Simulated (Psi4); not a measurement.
# Run report: BCl₂, single-point calculation

The run: single-point calculation of BCl₂, multiplicity 2, SMILES Cl[B]Cl. Method and program: HF/def2-TZVP, UHF (Psi4 1.11).

The geometry comes from this level: PBE0-D4/def2-TZVP.

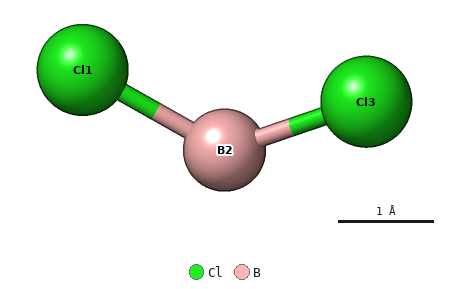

Fig. 1: The structure (ball-and-stick view, seen at a tilt; atoms are numbered from 1 in the order of the input). Bond lengths as drawn: B–Cl 1.72 Å.

Input (bcl2.in)
```
memory 1600 mb

molecule molecule1 {
  0 2
  Cl     0.70203326    -2.88296618     0.05669178
  B     -0.87664395    -0.09505322    -0.48547064
  Cl     0.15401268     2.85556515     0.40383447
  units bohr
  symmetry c1
}

set {
  basis def2-TZVP
  reference uhf
  puream true
  scf_type pk
  d_convergence 1e-05
  e_convergence 1e-05
  maxiter 150
}

energy_value, wavefunction = energy("hf", return_wfn=True)
```

Run on 1 thread of Intel Xeon (Sapphire Rapids), 16 GiB of memory available, shared host.

Run as:
```bash
psi4 -n 1 bcl2.in bcl2.out
```

Log
```
Psi4 1.11 release

   => Loading Basis Set <=

    Name: DEF2-TZVP
    Role: ORBITAL
    Keyword: BASIS

         ---------------------------------------------------------
                                   SCF
                              UHF Reference
                        1 Threads,   1525 MiB Core
         ---------------------------------------------------------

  ==> Geometry <==

    Molecular point group: c1
    Full point group: Cs

    Geometry (in Bohr), charge = 0, multiplicity = 2:

       Center              X                  Y                   Z               Mass
    ------------   -----------------  -----------------  -----------------  -----------------
         CL           0.360668571795    -2.872081609373    -0.000000000000    34.968852682000
         B           -1.285687085188    -0.070629566898     0.000000000000    11.009305360000
         CL           0.044106553284     2.894318040075     0.000000000000    34.968852682000

  Running in c1 symmetry.

  Rotational constants: A =      2.84948  B =      0.10323  C =      0.09963 [cm^-1]
  Rotational constants: A =  85425.26624  B =   3094.90398  C =   2986.69779 [MHz]
  Nuclear repulsion =  102.359078380213518

  Charge       = 0
  Multiplicity = 2
  Electrons    = 39
  Nalpha       = 20
  Nbeta        = 19

  ==> Algorithm <==

  SCF Algorithm Type is PK.
  DIIS enabled.
  MOM disabled.
  Fractional occupation disabled.
  Guess Type is SAD.
  Energy threshold   = 1.00e-05
  Density threshold  = 1.00e-05
  Integral threshold = 1.00e-12

  ==> Primary Basis <==

  Basis Set: DEF2-TZVP
    Blend: DEF2-TZVP
    Number of shells: 37
    Number of basis functions: 105
    Number of Cartesian functions: 120
    Spherical Harmonics?: true
    Max angular momentum: 3

  ==> Integral Setup <==

  Using in-core PK algorithm.
   Calculation information:
      Number of atoms:                   3
      Number of AO shells:              37
      Number of primitives:             74
      Number of atomic orbitals:       120
      Number of basis functions:       105

      Integral cutoff                 1.00e-12
      Number of threads:                 1

  Performing in-core PK
  Using 30974790 doubles for integral storage.
  We computed 216812 shell quartets total.
  Whereas there are 247456 unique shell quartets.

  ==> DiskJK: Disk-Based J/K Matrices <==

    J tasked:                  Yes
    K tasked:                  Yes
    wK tasked:                  No
    Memory [MiB]:             1144
    Schwarz Cutoff:          1E-12

  Minimum eigenvalue in the overlap matrix is 1.6940846889E-03.
  Reciprocal condition number of the overlap matrix is 3.6218711419E-04.
    Using symmetric orthogonalization.

  ==> Pre-Iterations <==

  SCF Guess: Superposition of Atomic Densities via on-the-fly atomic UHF (no occupation information).

   -------------------------
    Irrep   Nso     Nmo
   -------------------------
     A        105     105
   -------------------------
    Total     105     105
   -------------------------

  ==> Iterations <==

                        Total Energy        Delta E     RMS |[F,P]|

   @UHF iter SAD:  -943.40210169687612   -9.43402e+02   0.00000e+00
   @UHF iter   1:  -943.70815132448013   -3.06050e-01   2.22250e-03 ADIIS/DIIS
   @UHF iter   2:  -943.72949824382067   -2.13469e-02   8.09932e-04 ADIIS/DIIS
   @UHF iter   3:  -943.73355294296482   -4.05470e-03   2.71888e-04 ADIIS/DIIS
   @UHF iter   4:  -943.73469795736173   -1.14501e-03   1.01114e-04 ADIIS/DIIS
   @UHF iter   5:  -943.73490252067074   -2.04563e-04   3.13735e-05 DIIS
   @UHF iter   6:  -943.73492426558744   -2.17449e-05   1.11890e-05 DIIS
   @UHF iter   7:  -943.73492727117321   -3.00559e-06   4.08046e-06 DIIS
  Energy and wave function converged.

  ==> Post-Iterations <==

   @Spin Contamination Metric:   5.791287949E-03
   @S^2 Expected:                7.500000000E-01
   @S^2 Observed:                7.557912879E-01
   @S   Expected:                5.000000000E-01
   @S   Observed:                5.000000000E-01

    Orbital Energies [Eh]
    ---------------------

    Alpha Occupied:

       1A   -104.858712     2A   -104.858705     3A    -10.588653
       4A    -10.588642     5A     -8.056657     6A     -8.056648
       7A     -8.053997     8A     -8.053987     9A     -8.053680
      10A     -8.053672    11A     -7.737696    12A     -1.164134
      13A     -1.124028    14A     -0.699892    15A     -0.598287
      16A     -0.561858    17A     -0.533041    18A     -0.481046
      19A     -0.478415    20A     -0.362892

    Alpha Virtual:

      21A      0.061206    22A      0.147070    23A      0.182686
      24A      0.185897    25A      0.214620    26A      0.236611
      27A      0.282198    28A      0.382762    29A      0.390028
      30A      0.440745    31A      0.453285    32A      0.456422
      33A      0.500605    34A      0.517296    35A      0.537347
      36A      0.546161    37A      0.604998    38A      0.640446
      39A      0.650949    40A      0.687758    41A      0.743949
      42A      0.752405    43A      0.839950    44A      0.875243
      45A      0.907668    46A      0.951895    47A      1.000619
      48A      1.011691    49A      1.122267    50A      1.124405
      51A      1.185949    52A      1.212525    53A      1.269037
      54A      1.328717    55A      1.820467    56A      1.835052
      57A      1.839841    58A      1.922360    59A      1.927926
      60A      1.949712    61A      2.010361    62A      2.054196
      63A      2.065640    64A      2.074874    65A      2.099541
      66A      2.108865    67A      2.115633    68A      2.132684
      69A      2.134838    70A      2.162122    71A      2.234805
      72A      2.243189    73A      2.322740    74A      2.323552
      75A      2.382794    76A      2.387418    77A      2.396174
      78A      2.407578    79A      2.472375    80A      2.527546
      81A      2.541067    82A      2.552394    83A      2.565065
      84A      2.567917    85A      2.614733    86A      2.736495
      87A      2.745676    88A      2.768682    89A      2.883421
      90A      2.962389    91A      3.220096    92A      3.249530
      93A      3.274520    94A      3.441307    95A      3.610702
      96A      3.637715    97A     11.478204    98A     11.494908
      99A     11.506955   100A     11.541668   101A     11.928402
     102A     12.009724   103A     14.803932   104A     25.632190
     105A     25.808890

    Beta Occupied:

       1A   -104.857647     2A   -104.857639     3A    -10.587499
       4A    -10.587486     5A     -8.054133     6A     -8.054125
       7A     -8.053705     8A     -8.053696     9A     -8.051591
      10A     -8.051583    11A     -7.714726    12A     -1.152674
      13A     -1.115848    14A     -0.668469    15A     -0.581921
      16A     -0.529998    17A     -0.519320    18A     -0.483640
      19A     -0.469491

    Beta Virtual:

      20A      0.061852    21A      0.095050    22A      0.170411
      23A      0.191125    24A      0.210811    25A      0.224738
      26A      0.258763    27A      0.295831    28A      0.390979
      29A      0.421356    30A      0.444431    31A      0.473772
      32A      0.485271    33A      0.507496    34A      0.525152
      35A      0.539360    36A      0.551807    37A      0.608468
      38A      0.641270    39A      0.673744    40A      0.707665
      41A      0.757136    42A      0.758232    43A      0.860902
      44A      0.887742    45A      0.913871    46A      1.013327
      47A      1.020117    48A      1.028108    49A      1.135389
      50A      1.144197    51A      1.195662    52A      1.226380
      53A      1.283271    54A      1.336443    55A      1.839850
      56A      1.845482    57A      1.854691    58A      1.958676
      59A      1.961911    60A      1.968209    61A      2.029163
      62A      2.058218    63A      2.071317    64A      2.080155
      65A      2.103513    66A      2.114461    67A      2.128032
      68A      2.148859    69A      2.149851    70A      2.179174
      71A      2.239790    72A      2.248534    73A      2.328358
      74A      2.335613    75A      2.383631    76A      2.388395
      77A      2.399613    78A      2.411186    79A      2.498485
      80A      2.527872    81A      2.544124    82A      2.552359
      83A      2.572862    84A      2.577147    85A      2.623909
      86A      2.741131    87A      2.749817    88A      2.778885
      89A      2.889547    90A      2.976769    91A      3.225244
      92A      3.258041    93A      3.277531    94A      3.452797
      95A      3.617589    96A      3.643206    97A     11.478161
      98A     11.497392    99A     11.506904   100A     11.544330
     101A     11.930647   102A     12.011724   103A     14.825902
     104A     25.633790   105A     25.810474

    Final Occupation by Irrep:
              A
    DOCC [    19 ]
    SOCC [     1 ]
    NA   [    20 ]
    NB   [    19 ]

  @UHF Final Energy:  -943.73492727117321

   => Energetics <=

    Nuclear Repulsion Energy =            102.3590783802135178
    One-Electron Energy =               -1506.7770855498310993
    Two-Electron Energy =                 460.6830798984443618
    Total Energy =                       -943.7349272711732056

  UHF NO Occupations:
  HONO-2 :   18  A 1.9993182
  HONO-1 :   19  A 1.9984791
  HONO-0 :   20  A 1.0000000
  LUNO+0 :   21  A 0.0015209
  LUNO+1 :   22  A 0.0006818
  LUNO+2 :   23  A 0.0003568
  LUNO+3 :   24  A 0.0001452

Computation Completed

Properties will be evaluated at   0.000000,   0.000000,   0.000000 [a0]

Properties computed using the SCF density matrix

 Multipole Moments:

 ------------------------------------------------------------------------------------
     Multipole            Electronic (a.u.)      Nuclear  (a.u.)        Total (a.u.)
 ------------------------------------------------------------------------------------

 L = 1.  Multiply by 2.5417464519 to convert [e a0] to [Debye]
 Dipole X            :         -0.4602833            0.4527417           -0.0075416
 Dipole Y            :         -0.0253988            0.0248715           -0.0005273
 Dipole Z            :         -0.0000000           -0.0000000           -0.0000000
 Magnitude           :                                                    0.0075601

 ------------------------------------------------------------------------------------

	total time  =          2 seconds =       0.03 minutes

    Psi4 run time: 0:00:02.82
```

Key numbers

| quantity | value |
| --- | --- |
| outcome | converged |
| total energy | −943.734927 hartree |
| basis functions | 105 |
| ⟨S²⟩ | 0.756 |
| dipole moment | 0.02 D |
| wall time | 3.9 s |
| peak memory | 0.43 GiB |
